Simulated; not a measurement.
# Convergence of a linear-scaling basis for glassy 72SiO2-16K2O-12SrO (mol %) (92 atoms), part 3 of 3

Aim: test how closely localised support functions follow the reference on glassy 72SiO2-16K2O-12SrO (mol %) (92 atoms), and at what cost. A setting counts as converged where the r.m.s. difference of forces stays under 1 % of the r.m.s. force.

Kohn-Sham DFT, PBE, PAW (set soft_2), plane waves.

The cell: 23 Si, 10 K, 4 Sr and 55 O. The quench rate of 50 K/ps is orders of magnitude faster than experiment. The starting topology of bonds comes from the classical model. The Brillouin zone is sampled at Γ only, in a cell whose shortest periodic width is 11 Å.

So far, density (g/cm³): step 8 (the reference in detail) 2.57.

### Step 9. Local order

Bonds and neighbours are counted at the geometry of the runs.

Density 2.57 g/cm³, 15.91 Å³ an atom.

Pair distribution functions g(r), in bins of 0.2 Å:

| r (Å) | total | O-O | O-Si | O-K | O-Sr | Si-Si | Si-K |
| --- | --- | --- | --- | --- | --- | --- | --- |
| 1.50 | 1.52 | 0.00 | 5.10 | 0.00 | 0.00 | 0.00 | 0.00 |
| 1.70 | 3.36 | 0.00 | 11.20 | 0.00 | 0.00 | 0.00 | 0.00 |
| 1.90 | 0.00 | 0.00 | 0.00 | 0.00 | 0.00 | 0.00 | 0.00 |
| 2.10 | 0.00 | 0.00 | 0.00 | 0.00 | 0.00 | 0.00 | 0.00 |
| 2.30 | 0.00 | 0.00 | 0.00 | 0.00 | 0.00 | 0.00 | 0.00 |
| 2.50 | 1.36 | 2.74 | 0.00 | 0.80 | 5.44 | 0.00 | 0.00 |
| 2.70 | 2.24 | 4.92 | 0.00 | 3.00 | 1.43 | 0.00 | 0.00 |
| 2.90 | 0.41 | 0.14 | 0.00 | 2.05 | 0.96 | 0.76 | 0.00 |
| 3.10 | 0.74 | 0.31 | 0.19 | 0.77 | 0.00 | 7.03 | 0.25 |
| 3.30 | 0.72 | 0.62 | 0.34 | 0.78 | 0.72 | 0.64 | 2.07 |
| 3.50 | 0.96 | 0.66 | 1.23 | 0.60 | 0.43 | 0.00 | 2.47 |
| 3.70 | 1.17 | 0.73 | 1.67 | 0.84 | 0.80 | 0.16 | 2.42 |
| 3.90 | 1.04 | 0.74 | 1.69 | 0.84 | 1.05 | 0.00 | 1.48 |
| 4.10 | 1.11 | 0.98 | 1.65 | 0.74 | 0.47 | 0.52 | 1.06 |
| 4.30 | 1.16 | 0.90 | 1.75 | 1.15 | 1.29 | 0.48 | 0.96 |
| 4.50 | 0.94 | 0.91 | 0.64 | 1.35 | 1.31 | 1.52 | 1.01 |
| 4.70 | 0.90 | 0.80 | 0.81 | 0.92 | 1.78 | 1.29 | 0.68 |
| 4.90 | 1.20 | 1.61 | 0.67 | 1.07 | 1.99 | 1.39 | 0.62 |
| 5.10 | 1.26 | 1.76 | 0.74 | 1.43 | 1.02 | 1.27 | 0.58 |
| 5.30 | 0.89 | 1.00 | 0.77 | 0.95 | 0.37 | 0.95 | 1.26 |
| 5.50 | 0.85 | 0.71 | 0.90 | 0.98 | 0.87 | 1.09 | 0.76 |

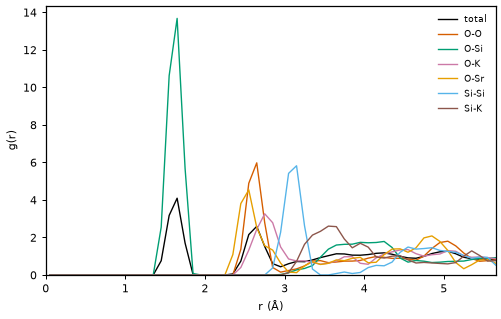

Pair distribution functions, lightly smoothed.

Bonds by pair of elements; cutoffs follow the first minimum of g(r), held within bounds set by covalent radii, and pairs that aren't listed don't count as bonded:

| pair A-B | cutoff (Å) | bonds | mean length (Å) | spread (Å) | shortest (Å) | B about A | A about B |
| --- | --- | --- | --- | --- | --- | --- | --- |
| O-Si | 2.08 | 92 | 1.61 | 0.033 | 1.53 | 1.67 | 4 |
| O-K | 3.43 | 58 | 2.89 | 0.234 | 2.55 | 1.05 | 5.8 |
| O-Sr | 3.08 | 20 | 2.61 | 0.142 | 2.42 | 0.364 | 5 |

How many atoms have how many bonded neighbours:

| element | mean | 2 | 3 | 4 | 5 | 6 | 7 |
| --- | --- | --- | --- | --- | --- | --- | --- |
| K | 5.8 | 0 | 0 | 0 | 3 | 6 | 1 |
| O | 3.09 | 15 | 23 | 14 | 3 | 0 | 0 |
| Si | 4 | 0 | 0 | 23 | 0 | 0 | 0 |
| Sr | 5 | 0 | 0 | 2 | 1 | 0 | 1 |

Oxygen atoms by the number of network formers (Si, P, Ge, B, Al, As, Ga) bound to them:

| network formers bound to O | O atoms | per cent |
| --- | --- | --- |
| 0 | 0 | 0 |
| 1 | 18 | 32.7 |
| 2 | 37 | 67.3 |

Network units: each former by its oxygen neighbours and how many of them bridge to another former:

| former | O neighbours | bridging O | atoms |
| --- | --- | --- | --- |
| Si | 4 | 1 | 1 |
| Si | 4 | 2 | 2 |
| Si | 4 | 3 | 11 |
| Si | 4 | 4 | 9 |

Rings of the network by King's shortest-path rule, up to 12 atoms, one path for each pair of neighbours; H, halogens, alkali and alkaline-earth atoms are left out, and the last column divides by all other atoms, bonded or not:

| ring size (atoms) | rings | per network atom |
| --- | --- | --- |
| 8 | 3 | 0.038 |
| 10 | 4 | 0.051 |
| 12 | 2 | 0.026 |

For some of the pairs, g(r) has its first main peak near 2.6 Å (O-O), 1.6 Å (O-Si), 2.8 Å (O-K), 2.5 Å (O-Sr), 3.1 Å (Si-Si) and 3.6 Å (Si-K). With the cutoffs above, 60 % of K atoms have 6, 42 % of O atoms have 3, all Si atoms have 4 and 50 % of Sr atoms have 4 bonded neighbours. 67 % of the oxygens bridge two formers (Si) and 33 % are non-bridging. The commonest Si unit has 4 oxygens, 3 of them shared with other formers (11 of 23 atoms). Rings of 10 atoms are the most common (44 % of those counted); sizes run from 8 to 12, where the search stops.

The surroundings of Sr34, one of the 4 Sr atoms, nearest first, numbered as they follow in the input and with coordinates relative to it.

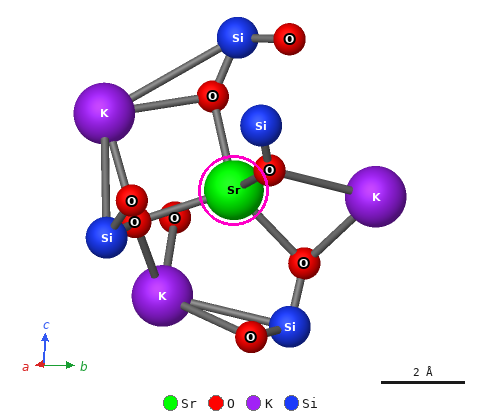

The atoms of the table, within 3.9 Å (arrows a, b, c point along x, y, z); some may hide others; the central atom is ringed.

| atom | x | y | z | distance (Å) | bonds | Löwdin charge (e) | Fx | Fy | Fz (eV/Å) |
| --- | --- | --- | --- | --- | --- | --- | --- | --- | --- |
| Sr34 | 0.00 | 0.00 | 0.00 | 0.00 | 4 | 1.81 | 0.69 | -0.04 | 0.46 |
| O79 | -0.80 | -0.76 | 2.22 | 2.48 | 4 | -1.05 | -0.11 | -0.42 | -2.91 |
| O42 | 2.18 | 1.15 | 0.59 | 2.53 | 4 | -1.02 | -1.94 | -0.13 | -1.77 |
| O48 | 0.68 | -2.28 | -0.89 | 2.54 | 5 | -1.03 | -2.17 | 0.81 | 0.67 |
| O68 | -0.99 | 1.68 | -1.70 | 2.59 | 4 | -1.03 | -0.05 | -0.16 | 2.33 |
| K31 | -1.23 | -1.78 | -2.70 | 3.46 | 6 | 0.86 | 0.09 | -0.01 | -0.67 |
| K26 | 0.17 | 3.51 | 0.05 | 3.51 | 6 | 0.84 | 0.06 | 0.05 | -0.11 |
| O71 | 0.53 | 0.70 | -3.53 | 3.63 | 3 | -0.82 | 0.70 | -1.17 | -0.06 |
| K30 | 0.18 | -3.25 | 1.68 | 3.67 | 5 | 0.85 | 0.29 | 0.37 | 0.25 |
| Si13 | -0.90 | 1.42 | -3.26 | 3.67 | 4 | 1.69 | 0.17 | 1.44 | 0.10 |
| Si4 | 2.11 | -2.76 | -1.27 | 3.70 | 4 | 1.71 | 2.09 | 0.09 | 0.26 |
| Si7 | -0.69 | -0.21 | 3.69 | 3.76 | 4 | 1.72 | 0.90 | -1.13 | 0.65 |
| O60 | 3.21 | -2.03 | -0.31 | 3.82 | 2 | -0.82 | -0.27 | 0.42 | 0.20 |
| O82 | -3.24 | -1.86 | -0.83 | 3.83 | 4 | -0.99 | 2.32 | -0.56 | 1.13 |
| Si19 | 3.28 | 1.04 | 1.70 | 3.84 | 4 | 1.61 | -0.76 | 0.70 | 0.16 |
| O55 | 0.13 | 1.18 | 3.74 | 3.93 | 2 | -0.82 | -0.76 | 1.15 | -0.18 |

The column of bonds counts only the pairs O-Si within 2.08 Å, O-K within 3.43 Å, O-Sr within 3.08 Å; other neighbours, such as metal atoms beside each other in a compound, aren't counted, and periodic images can show an atom twice.

### Step 10. Results

```json
{"free energy per atom": "-820.5173 eV/atom", "pressure": "4.762 GPa", "r.m.s. force component": "0.9156 eV/Å", "gap (highest filled to lowest empty level)": "2.19 eV", "wall time of the 5 DFT runs": "15 min"}
```

Against plane waves at 420 eV, the forces differ by 0.4 meV/Å (0.044 %) with support functions medium. At 92 atoms the fastest of the runs at a preset level, support functions medium, takes roughly 8.0 times the time of plane waves (whose run also made extra analyses, so the like-for-like ratio is larger), in 14 SCF cycles against 9. Differences between support functions and plane waves include what basis error the plane-wave run still has.

Filled and empty levels are parted by 2.19 eV (at Γ alone); a semilocal functional tends to put such gaps too low. In a disordered cell it changes from sample to sample, and tail or defect levels can set it. Forces differ by site in this geometry: O atoms with 4 neighbours bear 2.2 eV/Å on average, against 1.5 eV/Å for those with 3. With the cutoffs above, 60 % of K atoms have 6, 42 % of O atoms have 3, all Si atoms have 4 and 50 % of Sr atoms have 4 bonded neighbours. 67 % of the oxygens bridge two formers (Si) and 33 % are non-bridging.

Caveats: The geometry was minimised with a classical potential after classical dynamics and isn't relaxed at this level: its force components are 0.92 eV/Å r.m.s. The pressure of 4.8 GPa belongs to a cell and atoms that aren't relaxed at this level.

Measured cost of this study's runs, whether or not they are used above (K10Sr4Si23O55, 92 atoms, k-mesh 1×1×1), all on 4 threads of AMD EPYC 7R43 (Zen 3), shared host:

| run | level | cutoff | runs | wall time |
| --- | --- | --- | --- | --- |
| SCF and DOS | PBE | 420 eV | 1 | 36 s |
| SCF | PBE, low-accuracy support functions | 420 eV | 1 | 5 min |
| SCF | PBE, medium-accuracy support functions | 464 eV | 1 | 4.8 min |
| SCF (altered settings) | PBE, medium-accuracy support functions | 464 eV | 2 | 1.9 to 2.8 min each |

[Logs are printed without paths, hosts, clocks, repeated set-up lines and the standing remarks that a program may print on its own settings, such as how far it seeks lower states.]

[Hosts, paths, dates, database ids (printed as entryN), source tags and the programs' standing remarks are cut or masked in the printed files.]
